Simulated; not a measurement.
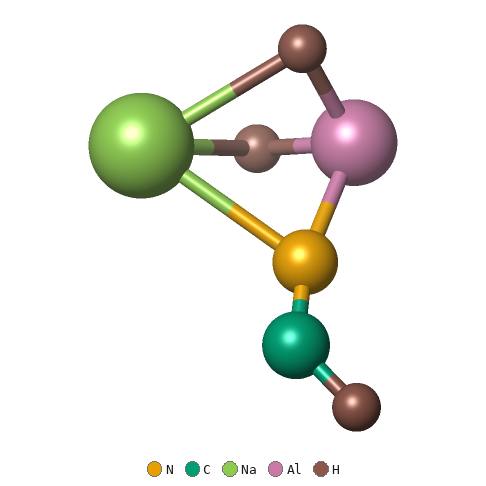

The picture shows a molecular structure as a ball-and-stick model. Every bond is drawn as one stick, whatever its order.

Computed geometry: PBE0-D4/def2-TZVP optimisation. No frequency run is at hand to confirm it as a minimum.

Question: What is the molecular formula?

Answer: CH₃AlNNa, 7 atoms: 1 carbon, 3 hydrogen, 1 aluminium, 1 nitrogen and 1 sodium.

Question: What is the point group of this geometry?

Answer: Cs.

Timing: the PBE0-D4/def2-TZVP run behind this (7 atoms in its input) needed 26 s of wall time on 2 threads of Arm Neoverse V2. The host was shared, so the time is rough. The program was a development build.
